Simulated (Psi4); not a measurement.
## BSiH7O: property calculation

- system: BSiH7O
- method: PBE0/def2-TZVPP, RKS, dispersion D4 (Psi4 1.11)

The geometry was optimised with PBE0/def2-TZVP.

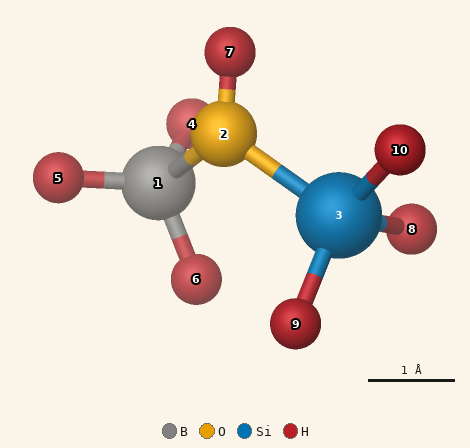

**Figure 1.** The structure (ball-and-stick view, seen at a tilt; atoms are numbered from 1 in the order of the input). Bond lengths as drawn: B–H 1.20 to 1.22 Å, B–O 1.65 Å, H–O 0.96 Å, H–Si 1.47 to 1.49 Å and O–Si 1.70 Å.

Key numbers:

```csv
quantity,value
outcome,converged
total energy,−393.586578 hartree
dispersion energy,−0.004748 hartree
basis functions,202
HOMO,−8.09 eV
LUMO,−0.75 eV
dipole moment,3.93 D
hardware,"2 threads of Intel Xeon @ 2.50GHz (Skylake/Cascade Lake), 189 GiB of memory available, shared host"
wall time,87 s (CPU time 2.9 min)
peak memory,1.6 GiB
```

The input (input.inp):
```
memory 3300 mb

molecule m {
  0 1
  B     -1.066238     0.563402    -0.639568
  O      0.545035     0.238737    -0.450057
  Si     0.792697    -0.703861     0.942025
  H     -1.450935    -0.244827    -1.450004
  H     -1.125605     1.718449    -0.969081
  H     -1.462991     0.343635     0.490808
  H      0.994342     0.009557    -1.267212
  H     -0.091292    -1.886062     0.933096
  H      0.578069     0.179798     2.100151
  H      2.214582    -1.124733     0.842941
  symmetry c1
}

set {
  basis def2-TZVPP
  reference rks
  scf_type df
  dft_radial_points 99
  dft_spherical_points 590
}

e, wfn = energy("pbe0-d4", return_wfn=True)
oeprop(wfn, "DIPOLE", "MULLIKEN_CHARGES", "LOWDIN_CHARGES", "WIBERG_LOWDIN_INDICES", title="PBE0-D4")
```

Launch command:
```bash
psi4 input.inp input.out -n 2
```

Log:
```
Psi4 1.11 release

   => Loading Basis Set <=

    Name: DEF2-TZVPP
    Role: ORBITAL
    Keyword: BASIS

   => PBE0-D4(BJ,EEQ)ATM: Empirical Dispersion <=

        a1 =       0.400856
        a2 =       5.029288
       alp =      16.000000
        s6 =       1.000000
        s8 =       1.200655
        s9 =       1.000000
        ga =       3.000000
        gc =       2.000000
        wf =       6.000000

         ---------------------------------------------------------
                                   SCF
                              RKS Reference
                        2 Threads,   3147 MiB Core
         ---------------------------------------------------------

  ==> Geometry <==

    Molecular point group: c1
    Full point group: C1

    Geometry (in Angstrom), charge = 0, multiplicity = 1:

       Center              X                  Y                   Z               Mass
    ------------   -----------------  -----------------  -----------------  -----------------
         B           -1.369448676752     0.735603288582    -0.845918879490    11.009305360000
         O            0.241824323248     0.410938288582    -0.656407879490    15.994914619570
         SI           0.489486323248    -0.531659711418     0.735674120510    27.976926534650
         H           -1.754145676752    -0.072625711418    -1.656354879490     1.007825032230
         H           -1.428815676752     1.890650288582    -1.175431879490     1.007825032230
         H           -1.766201676752     0.515836288582     0.284457120510     1.007825032230
         H            0.691131323248     0.181758288582    -1.473562879490     1.007825032230
         H           -0.394502676752    -1.713860711418     0.726745120510     1.007825032230
         H            0.274858323248     0.351999288582     1.893800120510     1.007825032230
         H            1.911371323248    -0.952531711418     0.636590120510     1.007825032230

  Running in c1 symmetry.

  Rotational constants: A =      0.75907  B =      0.18814  C =      0.16708 [cm^-1]
  Rotational constants: A =  22756.19640  B =   5640.32390  C =   5008.85567 [MHz]
  Nuclear repulsion =  115.503000364977140

  Charge       = 0
  Multiplicity = 1
  Electrons    = 34
  Nalpha       = 17
  Nbeta        = 17

  ==> Algorithm <==

  SCF Algorithm Type is DF.
  DIIS enabled.
  MOM disabled.
  Fractional occupation disabled.
  Guess Type is SAD.
  Energy threshold   = 1.00e-06
  Density threshold  = 1.00e-06
  Integral threshold = 1.00e-12

  ==> Primary Basis <==

  Basis Set: DEF2-TZVPP
    Blend: DEF2-TZVPP
    Number of shells: 78
    Number of basis functions: 202
    Number of Cartesian functions: 225
    Spherical Harmonics?: true
    Max angular momentum: 3

  ==> DFT Potential <==

   => LibXC <=

    Version 7.1.2

   => Composite Functional: PBE0-D4BJEEQATM <=

    PBE0-d4bjeeqatm Hyb-GGA Exchange-Correlation Functional

    Deriv               =              1
    GGA                 =           TRUE
    Meta                =          FALSE

    Exchange Hybrid     =           TRUE
    MP2 Hybrid          =          FALSE

   => Exchange Functionals <=

    0.7500   Perdew, Burke & Ernzerhof

   => Exact (HF) Exchange <=

    0.2500               HF

   => Correlation Functionals <=

    1.0000   Perdew, Burke & Ernzerhof

   => LibXC Density Thresholds  <==

    XC_HYB_GGA_XC_PBEH:  1.00E-15

   => Molecular Quadrature <=

    Radial Scheme          =       TREUTLER
    Pruning Scheme         =           NONE
    Nuclear Scheme         =       TREUTLER

    Blocking Scheme        =         OCTREE
    BS radius alpha        =              1
    Pruning alpha          =              1
    Radial Points          =             99
    Spherical Points       =            590
    Total Points           =         554067
    Total Blocks           =           3922
    Max Points             =            256
    Max Functions          =            200
    Weights Tolerance      =       1.00E-15

   => Loading Basis Set <=

    Name: (DEF2-TZVPP AUX)
    Role: JKFIT
    Keyword: DF_BASIS_SCF

  ==> Integral Setup <==

  DFHelper Memory: AOs need 0.130 GiB; user supplied 0.130 GiB.
  SCF_SUBTYPE=INCORE selected. In-core MEM_DF algorithm will be used.
  Using in-core AOs.

  ==> MemDFJK: Density-Fitted J/K Matrices <==

    J tasked:                   Yes
    K tasked:                   Yes
    wK tasked:                   No
    Memory [MiB]:               133
    Algorithm:                 Core
    Schwarz Cutoff:           1E-12
    Mask sparsity (%):       2.8968
    Fitting Condition:        1E-10

   => Auxiliary Basis Set <=

  Basis Set: (DEF2-TZVPP AUX)
    Blend: DEF2-UNIVERSAL-JKFIT
    Number of shells: 130
    Number of basis functions: 406
    Number of Cartesian functions: 477
    Spherical Harmonics?: true
    Max angular momentum: 4

  Cached 50.0% of DFT collocation blocks in 1.207 [GiB].

  Minimum eigenvalue in the overlap matrix is 8.5636205337E-04.
  Reciprocal condition number of the overlap matrix is 1.1061803151E-04.
    Using symmetric orthogonalization.

  ==> Pre-Iterations <==

  SCF Guess: Superposition of Atomic Densities via on-the-fly atomic UHF (no occupation information).

   -------------------------
    Irrep   Nso     Nmo
   -------------------------
     A        202     202
   -------------------------
    Total     202     202
   -------------------------

  ==> Iterations <==

                           Total Energy        Delta E     RMS |[F,P]|

   @DF-RKS iter SAD:  -392.97056414232469   -3.92971e+02   0.00000e+00
   @DF-RKS iter   1:  -393.38615201635997   -4.15588e-01   3.31246e-03 ADIIS/DIIS
   @DF-RKS iter   2:  -393.28964845913714    9.65036e-02   4.18754e-03 ADIIS/DIIS
   @DF-RKS iter   3:  -393.57774755136461   -2.88099e-01   7.56978e-04 ADIIS/DIIS
   @DF-RKS iter   4:  -393.58621198742350   -8.46444e-03   1.29925e-04 ADIIS/DIIS
   @DF-RKS iter   5:  -393.58656228854448   -3.50301e-04   2.93540e-05 DIIS
   @DF-RKS iter   6:  -393.58657735549832   -1.50670e-05   4.76036e-06 DIIS
   @DF-RKS iter   7:  -393.58657772287029   -3.67372e-07   9.42564e-07 DIIS
  Energy and wave function converged.

  ==> Post-Iterations <==

   Electrons on quadrature grid:
      Ntotal   =   34.0000020234 ; deviation = 2.023e-06

    Orbital Energies [Eh]
    ---------------------

    Doubly Occupied:

       1A    -66.293645     2A    -19.287935     3A     -6.739757
       4A     -5.372483     5A     -3.708494     6A     -3.705197
       7A     -3.704668     8A     -1.112998     9A     -0.646469
      10A     -0.584469    11A     -0.511162    12A     -0.458992
      13A     -0.412381    14A     -0.384160    15A     -0.370480
      16A     -0.308691    17A     -0.297341

    Virtual:

      18A     -0.027437    19A      0.038039    20A      0.038450
      21A      0.046667    22A      0.060626    23A      0.093511
      24A      0.111453    25A      0.121623    26A      0.138535
      27A      0.151458    28A      0.161569    29A      0.180702
      30A      0.188253    31A      0.207207    32A      0.234392
      33A      0.255571    34A      0.264239    35A      0.267478
      36A      0.291043    37A      0.299530    38A      0.342471
      39A      0.371273    40A      0.396808    41A      0.424202
      42A      0.434980    43A      0.465237    44A      0.498481
      45A      0.503322    46A      0.546903    47A      0.567304
      48A      0.590500    49A      0.603015    50A      0.623009
      51A      0.643733    52A      0.672184    53A      0.681500
      54A      0.708511    55A      0.732985    56A      0.741549
      57A      0.758519    58A      0.779838    59A      0.789274
      60A      0.829084    61A      0.834856    62A      0.848170
      63A      0.863017    64A      0.885678    65A      0.914644
      66A      0.948054    67A      0.971739    68A      0.975962
      69A      1.033112    70A      1.054650    71A      1.063521
      72A      1.112011    73A      1.153900    74A      1.168210
      75A      1.195058    76A      1.215241    77A      1.263918
      78A      1.299820    79A      1.317009    80A      1.327222
      81A      1.344620    82A      1.364386    83A      1.379148
      84A      1.400059    85A      1.413333    86A      1.431556
      87A      1.458187    88A      1.482049    89A      1.493852
      90A      1.505621    91A      1.563550    92A      1.587299
      93A      1.608867    94A      1.631650    95A      1.722360
      96A      1.750937    97A      1.806642    98A      1.861819
      99A      1.910604   100A      1.979983   101A      2.008661
     102A      2.062352   103A      2.121245   104A      2.155264
     105A      2.168600   106A      2.180425   107A      2.221848
     108A      2.246437   109A      2.289455   110A      2.386301
     111A      2.434840   112A      2.435381   113A      2.642670
     114A      2.681132   115A      2.758946   116A      2.848051
     117A      2.852619   118A      3.039939   119A      3.096624
     120A      3.141190   121A      3.176491   122A      3.183788
     123A      3.214110   124A      3.231319   125A      3.274225
     126A      3.304248   127A      3.320271   128A      3.351086
     129A      3.359107   130A      3.368216   131A      3.375269
     132A      3.390697   133A      3.448356   134A      3.451397
     135A      3.474495   136A      3.510750   137A      3.585266
     138A      3.609973   139A      3.647057   140A      3.676140
     141A      3.685318   142A      3.750485   143A      3.774567
     144A      3.787901   145A      3.792419   146A      3.823784
     147A      3.906336   148A      3.920194   149A      3.943688
     150A      3.959475   151A      3.976489   152A      3.980268
     153A      3.999628   154A      4.019805   155A      4.027529
     156A      4.049638   157A      4.080082   158A      4.122404
     159A      4.136099   160A      4.153830   161A      4.169966
     162A      4.222938   163A      4.250726   164A      4.290014
     165A      4.323900   166A      4.392321   167A      4.462468
     168A      4.520880   169A      4.543760   170A      4.563659
     171A      4.582329   172A      4.637097   173A      4.666540
     174A      4.682256   175A      4.702795   176A      4.719821
     177A      4.888191   178A      4.942524   179A      4.968148
     180A      4.996851   181A      5.053432   182A      5.181468
     183A      5.204977   184A      5.353565   185A      5.537565
     186A      5.538969   187A      5.638161   188A      5.689116
     189A      6.474537   190A      6.563773   191A      6.617015
     192A      6.700011   193A      6.718406   194A      6.796219
     195A      6.808206   196A      6.866017   197A      7.183549
     198A      7.287307   199A      7.496141   200A     12.269920
     201A     15.736990   202A     43.946732

    Final Occupation by Irrep:
              A
    DOCC [    17 ]
    NA   [    17 ]
    NB   [    17 ]

  @DF-RKS Final Energy:  -393.58657772287029

   => Energetics <=

    Nuclear Repulsion Energy =            115.5030003649771402
    One-Electron Energy =                -771.0350547036435955
    Two-Electron Energy =                 289.1704829457244728
    DFT Exchange-Correlation Energy =     -27.2202581090603744
    Empirical Dispersion Energy =          -0.0047482208679110
    VV10 Nonlocal Energy =                  0.0000000000000000
    Total Energy =                       -393.5865777228702882

Computation Completed

Properties will be evaluated at   0.000000,   0.000000,   0.000000 [a0]

Properties computed using the SCF density matrix

 Multipole Moments:

 ------------------------------------------------------------------------------------
     Multipole            Electronic (a.u.)      Nuclear  (a.u.)        Total (a.u.)
 ------------------------------------------------------------------------------------

 L = 1.  Multiply by 2.5417464519 to convert [e a0] to [Debye]
 Dipole X            :          2.3807741           -0.9942700            1.3865041
 Dipole Y            :         -0.1475901           -0.5224851           -0.6700752
 Dipole Z            :          0.0360099            0.1036006            0.1396106
 Magnitude           :                                                    1.5462489

 ------------------------------------------------------------------------------------

	total time  =         84 seconds =       1.40 minutes

Properties will be evaluated at   0.000000,   0.000000,   0.000000 [a0]

Properties computed using the PBE0-D4 density matrix

 Multipole Moments:

 ------------------------------------------------------------------------------------
     Multipole            Electronic (a.u.)      Nuclear  (a.u.)        Total (a.u.)
 ------------------------------------------------------------------------------------

 L = 1.  Multiply by 2.5417464519 to convert [e a0] to [Debye]
 Dipole X            :          2.3807741           -0.9942700            1.3865041
 Dipole Y            :         -0.1475901           -0.5224851           -0.6700752
 Dipole Z            :          0.0360099            0.1036006            0.1396106
 Magnitude           :                                                    1.5462489

 ------------------------------------------------------------------------------------
  Mulliken Charges: (a.u.)
   Center  Symbol    Alpha    Beta     Spin     Total
       1     B     2.61883  2.61883  0.00000 -0.23765
       2     O     4.08401  4.08401  0.00000 -0.16802
       3    SI     6.81310  6.81310  0.00000  0.37381
       4     H     0.50796  0.50796  0.00000 -0.01592
       5     H     0.51423  0.51423  0.00000 -0.02845
       6     H     0.52008  0.52008  0.00000 -0.04015
       7     H     0.38975  0.38975  0.00000  0.22051
       8     H     0.51312  0.51312  0.00000 -0.02624
       9     H     0.51127  0.51127  0.00000 -0.02255
      10     H     0.52767  0.52767  0.00000 -0.05533

   Total alpha = 17.00000, Total beta = 17.00000, Total charge =  0.00000

  Lowdin Charges: (a.u.)
   Center  Symbol    Alpha    Beta     Spin     Total
       1     B     2.75305  2.75305  0.00000 -0.50611
       2     O     3.76391  3.76391  0.00000  0.47219
       3    SI     6.79277  6.79277  0.00000  0.41445
       4     H     0.51258  0.51258  0.00000 -0.02516
       5     H     0.51311  0.51311  0.00000 -0.02622
       6     H     0.50077  0.50077  0.00000 -0.00154
       7     H     0.53402  0.53402  0.00000 -0.06804
       8     H     0.54024  0.54024  0.00000 -0.08048
       9     H     0.53952  0.53952  0.00000 -0.07904
      10     H     0.55002  0.55002  0.00000 -0.10005

  Total alpha = 17.00000, Total beta = 17.00000, Total charge =  0.00000

  Wiberg Bond Indices using Orthogonal Lowdin Orbitals:

  Irrep: 1 Size: 10 x 10

                 1                   2                   3                   4                   5

    1     0.00000000000000     0.93450488495771     0.23966276046797     0.96527414397810     0.96873024855877
    2     0.93450488495771     0.00000000000000     1.21835284441136     0.04559072192895     0.04554120156963
    3     0.23966276046797     1.21835284441136     0.00000000000000     0.01608213876493     0.01193231741537
    4     0.96527414397810     0.04559072192895     0.01608213876493     0.00000000000000     0.05986564493017
    5     0.96873024855877     0.04554120156963     0.01193231741537     0.05986564493017     0.00000000000000
    6     0.89159542888516     0.04645008663806     0.08933961949703     0.05848679843855     0.05971536333538
    7     0.12006436567917     1.27453316682757     0.14037599696995     0.00712631602057     0.00436338308567
    8     0.03099847593219     0.03294595362670     0.95901634221709     0.00076800749686     0.00075493757047
    9     0.02249950641740     0.03316873839062     0.96299902714786     0.00068018815027     0.00035050265191
   10     0.01074433380832     0.04358567013382     0.97090013632506     0.00042513446756     0.00095779616561

                 6                   7                   8                   9                  10

    1     0.89159542888516     0.12006436567917     0.03099847593219     0.02249950641740     0.01074433380832
    2     0.04645008663806     1.27453316682757     0.03294595362670     0.03316873839062     0.04358567013382
    3     0.08933961949703     0.14037599696995     0.95901634221709     0.96299902714786     0.97090013632506
    4     0.05848679843855     0.00712631602057     0.00076800749686     0.00068018815027     0.00042513446756
    5     0.05971536333538     0.00436338308567     0.00075493757047     0.00035050265191     0.00095779616561
    6     0.00000000000000     0.01032487865656     0.00472186760365     0.00594058754193     0.00209723824649
    7     0.01032487865656     0.00000000000000     0.00367281464363     0.00543938943035     0.00589084753575
    8     0.00472186760365     0.00367281464363     0.00000000000000     0.03347070167006     0.03723905156352
    9     0.00594058754193     0.00543938943035     0.03347070167006     0.00000000000000     0.03613661359793
   10     0.00209723824649     0.00589084753575     0.03723905156352     0.03613661359793     0.00000000000000

  Atomic Valences:

 #  #
 Irrep: 1
      1:    4.184074148684797
      2:    3.674673268484407
      3:    4.608661183216610
      4:    1.154299094175959
      5:    1.152211395282973
      6:    1.168671868842802
      7:    1.571791158849222
      8:    1.103588152324168
      9:    1.100685254998330
     10:    1.107976821844054

    Psi4 run time: 0:01:24.51
```

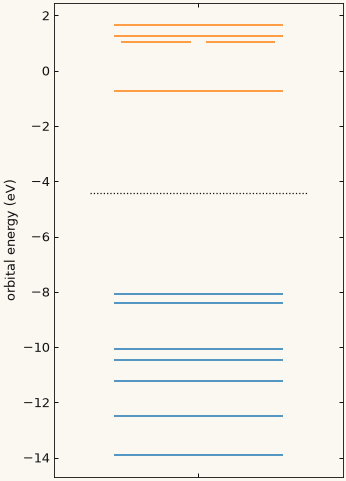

**Figure 2.** Orbital energies near the frontier; the dotted line parts filled from empty levels, and levels within 0.02 eV of each other stand side by side. Highest filled −8.09 eV, lowest empty −0.75 eV, 7.34 eV apart.
